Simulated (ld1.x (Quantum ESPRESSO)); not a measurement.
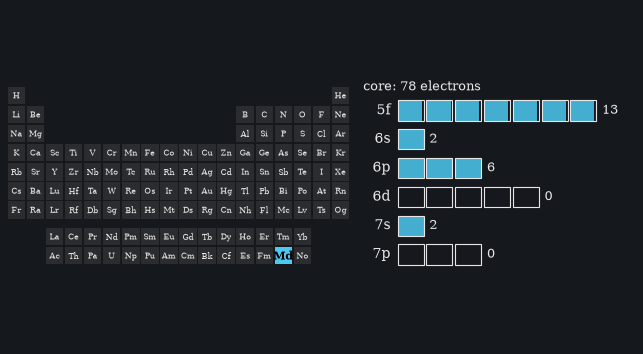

Left, the place of mendelevium in the periodic table; right, the valence shells of the reference configuration: a box for each of the 2l + 1 orbitals, shaded by the share of the shell that is filled, with the electron count at the right.

Md: pseudopotential generation (part 1 of 2)

System: mendelevium (Md, Z = 101), core [Xe] 4f14 5d10, reference valence 5f13 6s2 6p6 6d0 7s2 7p0, valence charge 23.
Method: RRKJ potential, PBEsol, scalar-relativistic, made with ld1.x (Quantum ESPRESSO) 7.5.

## The program's output
```
     Program LD1 v.7.5
     --------------------------- All-electron run ----------------------------

     Md
     scalar relativistic calculation

     atomic number is101.00
     dft =PBESOL   lsd =0 sic =0 latt =0  beta=0.20 tr2=1.0E-14
     Exchange-correlation= PBESOL
                           (   1   4  10   8   0   0   0)
     mesh =1299 r(mesh) = 100.47204 a.u. xmin = -7.00 dx = 0.01250
     1 Ry =  13.60569312 eV, c = 137.03599908

     n l     nl                  e(Ry)          e(Ha)          e(eV)
     1 0     1S 1( 2.00)    -10778.3211     -5389.1606   -146646.5294
     2 0     2S 1( 2.00)     -2091.1598     -1045.5799    -28451.6786
     2 1     2P 1( 6.00)     -1667.7884      -833.8942    -22691.4177
     3 0     3S 1( 2.00)      -542.9775      -271.4888     -7387.5858
     3 1     3P 1( 6.00)      -428.0906      -214.0453     -5824.4693
     4 0     4S 1( 2.00)      -145.3812       -72.6906     -1978.0119
     4 1     4P 1( 6.00)      -108.0720       -54.0360     -1470.3951
     3 2     3D 1(10.00)      -343.6288      -171.8144     -4675.3074
     5 0     5S 1( 2.00)       -33.4667       -16.7333      -455.3376
     5 1     5P 1( 6.00)       -21.4677       -10.7339      -292.0832
     4 2     4D 1(10.00)       -75.8945       -37.9473     -1032.5979
     6 0     6S 1( 2.00)        -4.5649        -2.2824       -62.1083
     5 2     5D 1(10.00)       -10.3957        -5.1979      -141.4414
     4 3     4F 1(14.00)       -43.5516       -21.7758      -592.5498
     6 1     6P 1( 6.00)        -1.8614        -0.9307       -25.3252
     5 3     5F 1(13.00)        -0.3978        -0.1989        -5.4118
     6 2     6D 1( 0.00)        -0.0279        -0.0139        -0.3794
     7 0     7S 1( 2.00)        -0.3025        -0.1512        -4.1151
     7 1     7P 1( 0.00)        -0.0568        -0.0284        -0.7728

     final scf error:  9.2E-15 reached in  34 iterations

     Etot =  -71291.505477 Ry,  -35645.752739 Ha, -969970.345803 eV

     Ekin =   88155.162903 Ry,   44077.581452 Ha, 1199412.093670 eV
     Encl = -184512.800755 Ry,  -92256.400378 Ha,-2510424.544342 eV
     Eh   =   26172.875145 Ry,   13086.437573 Ha,  356100.107375 eV
     Exc  =   -1106.742771 Ry,    -553.371385 Ha,  -15058.002506 eV

     normalization and overlap integrals

     s(1S/1S) =  1.000000  <r> =   0.0118  <r2> =    0.0002  r(max) =   0.0067
     s(2S/2S) =  1.000000  <r> =   0.0494  <r2> =    0.0029  r(max) =   0.0417
     s(2P/2P) =  1.000000  <r> =   0.0475  <r2> =    0.0028  r(max) =   0.0368
     s(3S/3S) =  1.000000  <r> =   0.1279  <r2> =    0.0188  r(max) =   0.1176
     s(3P/3P) =  1.000000  <r> =   0.1346  <r2> =    0.0211  r(max) =   0.1237
     s(4S/4S) =  1.000000  <r> =   0.2744  <r2> =    0.0850  r(max) =   0.2618
     s(4P/4P) =  1.000000  <r> =   0.3004  <r2> =    0.1024  r(max) =   0.2858
     s(3D/3D) =  1.000000  <r> =   0.1231  <r2> =    0.0177  r(max) =   0.1013
     s(5S/5S) =  1.000000  <r> =   0.5550  <r2> =    0.3444  r(max) =   0.5339
     s(5P/5P) =  1.000000  <r> =   0.6320  <r2> =    0.4484  r(max) =   0.5974
     s(4D/4D) =  1.000000  <r> =   0.3103  <r2> =    0.1106  r(max) =   0.2893
     s(6S/6S) =  1.000000  <r> =   1.2264  <r2> =    1.6833  r(max) =   1.1161
     s(5D/5D) =  1.000000  <r> =   0.7294  <r2> =    0.6043  r(max) =   0.6686
     s(4F/4F) =  1.000000  <r> =   0.2995  <r2> =    0.1041  r(max) =   0.2460
     s(6P/6P) =  1.000000  <r> =   1.5873  <r2> =    2.8553  r(max) =   1.3804
     s(5F/5F) =  1.000000  <r> =   1.0908  <r2> =    1.4977  r(max) =   0.8064
     s(6D/6D) =  1.000000  <r> =   4.3778  <r2> =   25.7425  r(max) =   2.4532
     s(7S/7S) =  1.000000  <r> =   3.7840  <r2> =   16.3516  r(max) =   3.1499
     s(7P/7P) =  1.000000  <r> =   6.3534  <r2> =   47.2916  r(max) =   4.9401

     ------------------------ End of All-electron run ------------------------

     --------------------- Generating NC pseudopotential ---------------------

      Generating local potential from pseudized AE potential:
      Matching radius rcloc =   0.8000
      Enforcing V''(0)=0 (lloc=-2)

      Local pseudo, rcloc= 0.806 Estimated cut-off energy=    48.42 Ry

      Wfc   6S  rcut= 1.265  Estimated cut-off energy=       29.82 Ry
      Using 4 Bessel functions for this wfc, rho(0) = 0.005
      This function has    0 nodes for 0 < r <    1.265

      Wfc   6P  rcut= 2.192  Estimated cut-off energy=       37.95 Ry
      This function has    0 nodes for 0 < r <    2.192

      Wfc   6D  rcut= 3.353  Estimated cut-off energy=       20.54 Ry
      This function has    0 nodes for 0 < r <    3.353

      Wfc   5F  rcut= 1.062  Estimated cut-off energy=      261.46 Ry
      This function has    0 nodes for 0 < r <    1.062

       Warning: n=2, l=0 expected 1 nodes, found 2
       Setting wfc to zero for this iteration
       (This warning will only be printed once per wavefunction)

     ------------------- End of pseudopotential generation -------------------

     --------------------------- All-electron run ----------------------------

     Md
     scalar relativistic calculation

     atomic number is101.00
     dft =PBESOL   lsd =0 sic =0 latt =0  beta=0.20 tr2=1.0E-14
     Exchange-correlation= PBESOL
                           (   1   4  10   8   0   0   0)
     mesh =1299 r(mesh) = 100.47204 a.u. xmin = -7.00 dx = 0.01250
     1 Ry =  13.60569312 eV, c = 137.03599908

     n l     nl                  e(Ry)          e(Ha)          e(eV)
     1 0     1S 1( 2.00)    -10778.3211     -5389.1606   -146646.5294
     2 0     2S 1( 2.00)     -2091.1598     -1045.5799    -28451.6786
     2 1     2P 1( 6.00)     -1667.7884      -833.8942    -22691.4177
     3 0     3S 1( 2.00)      -542.9775      -271.4888     -7387.5858
     3 1     3P 1( 6.00)      -428.0906      -214.0453     -5824.4693
     4 0     4S 1( 2.00)      -145.3812       -72.6906     -1978.0119
     4 1     4P 1( 6.00)      -108.0720       -54.0360     -1470.3951
     3 2     3D 1(10.00)      -343.6288      -171.8144     -4675.3074
     5 0     5S 1( 2.00)       -33.4667       -16.7333      -455.3376
     5 1     5P 1( 6.00)       -21.4677       -10.7339      -292.0832
     4 2     4D 1(10.00)       -75.8945       -37.9473     -1032.5979
     6 0     6S 1( 2.00)        -4.5649        -2.2824       -62.1083
     5 2     5D 1(10.00)       -10.3957        -5.1979      -141.4414
     4 3     4F 1(14.00)       -43.5516       -21.7758      -592.5498
     6 1     6P 1( 6.00)        -1.8614        -0.9307       -25.3252
     5 3     5F 1(13.00)        -0.3978        -0.1989        -5.4118
     6 2     6D 1( 0.00)        -0.0279        -0.0139        -0.3794
     7 0     7S 1( 2.00)        -0.3025        -0.1512        -4.1151
     7 1     7P 1( 0.00)        -0.0568        -0.0284        -0.7728

     final scf error:  9.2E-15 reached in  34 iterations

     Etot =  -71291.505477 Ry,  -35645.752739 Ha, -969970.345803 eV

     Ekin =   88155.162903 Ry,   44077.581452 Ha, 1199412.093670 eV
     Encl = -184512.800755 Ry,  -92256.400378 Ha,-2510424.544342 eV
     Eh   =   26172.875145 Ry,   13086.437573 Ha,  356100.107375 eV
     Exc  =   -1106.742771 Ry,    -553.371385 Ha,  -15058.002506 eV

     normalization and overlap integrals

     s(1S/1S) =  1.000000  <r> =   0.0118  <r2> =    0.0002  r(max) =   0.0067
     s(2S/2S) =  1.000000  <r> =   0.0494  <r2> =    0.0029  r(max) =   0.0417
     s(2P/2P) =  1.000000  <r> =   0.0475  <r2> =    0.0028  r(max) =   0.0368
     s(3S/3S) =  1.000000  <r> =   0.1279  <r2> =    0.0188  r(max) =   0.1176
     s(3P/3P) =  1.000000  <r> =   0.1346  <r2> =    0.0211  r(max) =   0.1237
     s(4S/4S) =  1.000000  <r> =   0.2744  <r2> =    0.0850  r(max) =   0.2618
     s(4P/4P) =  1.000000  <r> =   0.3004  <r2> =    0.1024  r(max) =   0.2858
     s(3D/3D) =  1.000000  <r> =   0.1231  <r2> =    0.0177  r(max) =   0.1013
     s(5S/5S) =  1.000000  <r> =   0.5550  <r2> =    0.3444  r(max) =   0.5339
     s(5P/5P) =  1.000000  <r> =   0.6320  <r2> =    0.4484  r(max) =   0.5974
     s(4D/4D) =  1.000000  <r> =   0.3103  <r2> =    0.1106  r(max) =   0.2893
     s(6S/6S) =  1.000000  <r> =   1.2264  <r2> =    1.6833  r(max) =   1.1161
     s(5D/5D) =  1.000000  <r> =   0.7294  <r2> =    0.6043  r(max) =   0.6686
     s(4F/4F) =  1.000000  <r> =   0.2995  <r2> =    0.1041  r(max) =   0.2460
     s(6P/6P) =  1.000000  <r> =   1.5873  <r2> =    2.8553  r(max) =   1.3804
     s(5F/5F) =  1.000000  <r> =   1.0908  <r2> =    1.4977  r(max) =   0.8064
     s(6D/6D) =  1.000000  <r> =   4.3778  <r2> =   25.7425  r(max) =   2.4532
     s(7S/7S) =  1.000000  <r> =   3.7840  <r2> =   16.3516  r(max) =   3.1499
     s(7P/7P) =  1.000000  <r> =   6.3534  <r2> =   47.2916  r(max) =   4.9401

     ------------------------ End of All-electron run ------------------------

     Computing logarithmic derivative in   3.63696

       Warning: n=2, l=1 expected 0 nodes, found 1
       Setting wfc to zero for this iteration
       (This warning will only be printed once per wavefunction)

     Message from routine run_pseudo:
     Warning: convergence not achieved

       Warning: n=3, l=1 expected 1 nodes, found 2
       Setting wfc to zero for this iteration
       (This warning will only be printed once per wavefunction)

     Computing logarithmic derivative in   3.63696
     Computing the partial wave expansion
     R is outside the sphere for l=    0 j= 0.00
     R is outside the sphere for l=    1 j= 0.00
     R is outside the sphere for l=    2 j= 0.00
     R is outside the sphere for l=    3 j= 0.00

     ---------------------- Testing the pseudopotential ----------------------

     Md
     scalar relativistic calculation

     atomic number is101.00   valence charge is 23.00
     dft =PBESOL   lsd =0 sic =0 latt =0  beta=0.20 tr2=1.0E-14
     mesh =1299 r(mesh) = 100.47204 xmin = -7.00 dx = 0.01250

     n l     nl             e AE (Ry)        e PS (Ry)    De AE-PS (Ry)
     4 3     5F   1(13.00)       -0.39776       -0.39773       -0.00003
     1 0     6S   1( 2.00)       -4.56488       -4.56491        0.00003
     2 1     6P   1( 6.00)       -1.86137       -1.86137        0.00000
     3 2     6D   1( 0.00)       -0.02789       -0.02789       -0.00000
     2 0     7S   1( 2.00)       -0.30246       -0.30246        0.00000
     3 1     7P   1( 0.00)       -0.05680       -0.05680        0.00000

     eps = 5.6E-10  iter =201

     Etot =  -71291.505477 Ry,  -35645.752739 Ha, -969970.345803 eV
     Etotps =  -336.796937 Ry,    -168.398469 Ha,   -4582.355775 eV

     Ekin =     268.894103 Ry,     134.447052 Ha,    3658.490654 eV
     Encl =    -917.729823 Ry,    -458.864911 Ha,  -12486.350338 eV
     Ehrt =     320.665724 Ry,     160.332862 Ha,    4362.879434 eV
     Ecxc =     -32.065023 Ry,     -16.032512 Ha,    -436.266869 eV
     Epseu=      23.438081 Ry,      11.719041 Ha,     318.891343 eV

     ---------------------- End of pseudopotential test ----------------------
```

## Output of the test run (extracts)
```
     ---------------------- Testing the pseudopotential ----------------------

     Md
     scalar relativistic calculation

     atomic number is101.00   valence charge is 23.00
     dft =PBESOL   lsd =0 sic =0 latt =0  beta=0.20 tr2=1.0E-14
     mesh =1299 r(mesh) = 100.47204 xmin = -7.00 dx = 0.01250

     n l     nl             e AE (Ry)        e PS (Ry)    De AE-PS (Ry)
     4 3     5F   1(13.00)       -0.39776       -0.39773       -0.00003
     1 0     6S   1( 2.00)       -4.56488       -4.56491        0.00003
     2 1     6P   1( 6.00)       -1.86137       -1.86137        0.00000
     3 2     6D   1( 0.00)       -0.02789       -0.02789       -0.00000
     2 0     7S   1( 2.00)       -0.30246       -0.30246        0.00000
     3 1     7P   1( 0.00)       -0.05680       -0.05680        0.00000

     eps = 2.8E-09  iter =201

     Etot =  -71291.505477 Ry,  -35645.752739 Ha, -969970.345800 eV
     Etotps =  -336.796937 Ry,    -168.398469 Ha,   -4582.355775 eV

     Ekin =     268.894103 Ry,     134.447052 Ha,    3658.490654 eV
     Encl =    -917.729823 Ry,    -458.864911 Ha,  -12486.350338 eV
     Ehrt =     320.665724 Ry,     160.332862 Ha,    4362.879434 eV
     Ecxc =     -32.065023 Ry,     -16.032512 Ha,    -436.266869 eV
     Epseu=      23.438081 Ry,      11.719041 Ha,     318.891343 eV

     ---------------------- End of pseudopotential test ----------------------

     ---------------------- Testing the pseudopotential ----------------------

     Md
     scalar relativistic calculation

     atomic number is101.00   valence charge is 23.00
     dft =PBESOL   lsd =0 sic =0 latt =0  beta=0.20 tr2=1.0E-14
     mesh =1299 r(mesh) = 100.47204 xmin = -7.00 dx = 0.01250

     n l     nl             e AE (Ry)        e PS (Ry)    De AE-PS (Ry)
     4 3     5F   1(13.00)       -0.90769       -0.39773       -0.50996  !
     1 0     6S   1( 2.00)       -5.07809       -4.56491       -0.51318  !
     2 1     6P   1( 6.00)       -2.37319       -1.86137       -0.51183  !
     3 2     6D   1( 0.00)       -0.44937       -0.13481       -0.31456  !
     2 0     7S   1( 1.00)       -0.71038       -0.71038        0.00000
     3 1     7P   1( 0.00)       -0.37253       -0.36754       -0.00499

     eps = 4.5E-12  iter =201

     Etot =  -71291.003698 Ry,  -35645.501849 Ha, -969963.518746 eV
     Etotps =  -336.902404 Ry,    -168.451202 Ha,   -4583.790720 eV
     dEtot_ae =       0.501779 Ry
     dEtot_ps =      -0.105467 Ry,   Delta E=       0.607246 Ry

     Ekin =     268.788637 Ry,     134.394318 Ha,    3657.055709 eV
     Encl =    -917.729823 Ry,    -458.864911 Ha,  -12486.350338 eV
     Ehrt =     320.665724 Ry,     160.332862 Ha,    4362.879434 eV
     Ecxc =     -32.065023 Ry,     -16.032512 Ha,    -436.266869 eV
     Epseu=      23.438081 Ry,      11.719041 Ha,     318.891343 eV

     ---------------------- End of pseudopotential test ----------------------

     ---------------------- Testing the pseudopotential ----------------------

     Md
     scalar relativistic calculation

     atomic number is101.00   valence charge is 23.00
     dft =PBESOL   lsd =0 sic =0 latt =0  beta=0.20 tr2=1.0E-14
     mesh =1299 r(mesh) = 100.47204 xmin = -7.00 dx = 0.01250

     n l     nl             e AE (Ry)        e PS (Ry)    De AE-PS (Ry)
     4 3     5F   1(13.00)       -1.49511       -0.39773       -1.09738  !
     1 0     6S   1( 2.00)       -5.67050       -4.56491       -1.10559  !
     2 1     6P   1( 6.00)       -2.96045       -1.86137       -1.09908  !
     3 2     6D   1( 0.00)       -0.94843       -0.28453       -0.66390  !
     2 0     7S   1( 0.00)       -1.16160       -1.16160        0.00000
     3 1     7P   1( 0.00)       -0.72853       -0.72853        0.00000

     eps = 3.4E-11  iter =201

     Etot =  -71290.071169 Ry,  -35645.035585 Ha, -969950.831044 eV
     Etotps =  -336.192024 Ry,    -168.096012 Ha,   -4574.125513 eV
     dEtot_ae =       1.434308 Ry
     dEtot_ps =       0.604913 Ry,   Delta E=       0.829395 Ry

     Ekin =     269.499017 Ry,     134.749508 Ha,    3666.720917 eV
     Encl =    -917.729823 Ry,    -458.864911 Ha,  -12486.350338 eV
     Ehrt =     320.665724 Ry,     160.332862 Ha,    4362.879434 eV
     Ecxc =     -32.065023 Ry,     -16.032512 Ha,    -436.266869 eV
     Epseu=      23.438081 Ry,      11.719041 Ha,     318.891343 eV

     ---------------------- End of pseudopotential test ----------------------

     ---------------------- Testing the pseudopotential ----------------------

     Md
     scalar relativistic calculation

     atomic number is101.00   valence charge is 23.00
     dft =PBESOL   lsd =0 sic =0 latt =0  beta=0.20 tr2=1.0E-14
     mesh =1299 r(mesh) = 100.47204 xmin = -7.00 dx = 0.01250

     n l     nl             e AE (Ry)        e PS (Ry)    De AE-PS (Ry)
     4 3     5F   1(12.00)       -2.63174       -1.48766       -1.14408  !
     1 0     6S   1( 2.00)       -6.76819       -5.61676       -1.15143  !
     2 1     6P   1( 6.00)       -3.96422       -2.82943       -1.13480  !
     3 2     6D   1( 0.00)       -1.73063       -1.73063        0.00000
     2 0     7S   1( 0.00)       -1.81843       -1.81843        0.00000
     3 1     7P   1( 0.00)       -1.25571       -1.56412        0.30840  !

     eps = 2.6E-10  iter =201

     Etot =  -71288.014630 Ry,  -35644.007315 Ha, -969922.850397 eV
     Etotps =  -335.263053 Ry,    -167.631527 Ha,   -4561.486215 eV
     dEtot_ae =       3.490848 Ry
     dEtot_ps =       1.533884 Ry,   Delta E=       1.956963 Ry

     Ekin =     261.901287 Ry,     130.950644 Ha,    3563.348540 eV
     Encl =    -890.298501 Ry,    -445.149250 Ha,  -12113.128192 eV
     Ehrt =     298.775248 Ry,     149.387624 Ha,    4065.044341 eV
     Ecxc =     -30.900560 Ry,     -15.450280 Ha,    -420.423531 eV
     Epseu=      25.259472 Ry,      12.629736 Ha,     343.672627 eV

     ---------------------- End of pseudopotential test ----------------------

     ---------------------- Testing the pseudopotential ----------------------

     Md
     scalar relativistic calculation

     atomic number is101.00   valence charge is 23.00
     dft =PBESOL   lsd =0 sic =0 latt =0  beta=0.20 tr2=1.0E-14
     mesh =1299 r(mesh) = 100.47204 xmin = -7.00 dx = 0.01250

     n l     nl             e AE (Ry)        e PS (Ry)    De AE-PS (Ry)
     4 3     5F   1(13.00)       -0.67779       -0.00000       -0.67779  !
     1 0     6S   1( 2.00)       -4.85106       -6.11818        1.26712  !
     2 1     6P   1( 6.00)       -2.14372       -0.00007       -2.14365  !
     3 2     6D   1( 0.00)       -0.20641       -0.20641        0.00000
     2 0     7S   1( 0.00)       -0.46014       -0.46014        0.00000
     3 1     7P   1( 2.00)       -0.16772       -0.00001       -0.16771  !

     eps = 9.1E-15  iter = 81

     Etot =  -71290.967634 Ry,  -35645.483817 Ha, -969963.028067 eV
     Etotps =   -12.236820 Ry,      -6.118410 Ha,    -166.490419 eV
     dEtot_ae =       0.537843 Ry
     dEtot_ps =     324.560117 Ry,   Delta E=    -324.022274 Ry

     Ekin =     -12.236820 Ry,      -6.118410 Ha,    -166.490419 eV
     Encl =       0.000000 Ry,       0.000000 Ha,       0.000000 eV
     Ehrt =       0.000000 Ry,       0.000000 Ha,       0.000000 eV
     Ecxc =       0.000000 Ry,       0.000000 Ha,       0.000000 eV

     ---------------------- End of pseudopotential test ----------------------

     ---------------------- Testing the pseudopotential ----------------------

     Md
     scalar relativistic calculation

     atomic number is101.00   valence charge is 23.00
     dft =PBESOL   lsd =0 sic =0 latt =0  beta=0.20 tr2=1.0E-14
     mesh =1299 r(mesh) = 100.47204 xmin = -7.00 dx = 0.01250

     n l     nl             e AE (Ry)        e PS (Ry)    De AE-PS (Ry)
     4 3     5F   1(11.00)       -3.88076       -2.71275       -1.16801  !
     1 0     6S   1( 2.00)       -7.95632       -6.77759       -1.17872  !
     2 1     6P   1( 6.00)       -5.04645       -3.89369       -1.15276  !
     3 2     6D   1( 0.00)       -2.60618       -1.95839       -0.64779  !
     2 0     7S   1( 0.00)       -2.54124       -2.54124        0.00000
     3 1     7P   1( 0.00)       -1.85679       -1.85679        0.00000

     eps = 1.1E-09  iter =201

     Etot =  -71284.763071 Ry,  -35642.381536 Ha, -969878.610693 eV
     Etotps =  -333.172429 Ry,    -166.586214 Ha,   -4533.041819 eV
     dEtot_ae =       6.742406 Ry
     dEtot_ps =       3.624509 Ry,   Delta E=       3.117897 Ry

     Ekin =     252.128112 Ry,     126.064056 Ha,    3430.377716 eV
     Encl =    -858.683538 Ry,    -429.341769 Ha,  -11682.984704 eV
     Ehrt =     275.560603 Ry,     137.780301 Ha,    3749.192997 eV
     Ecxc =     -29.543474 Ry,     -14.771737 Ha,    -401.959437 eV
     Epseu=      27.365869 Ry,      13.682934 Ha,     372.331610 eV

     ---------------------- End of pseudopotential test ----------------------
```

(Continued in part 2.) Outcome of the run: generated, with a ghost state; ld1.x warns of wrong node counts.

Run time: the run behind this took 17 s of wall time on one thread (processor not recorded).
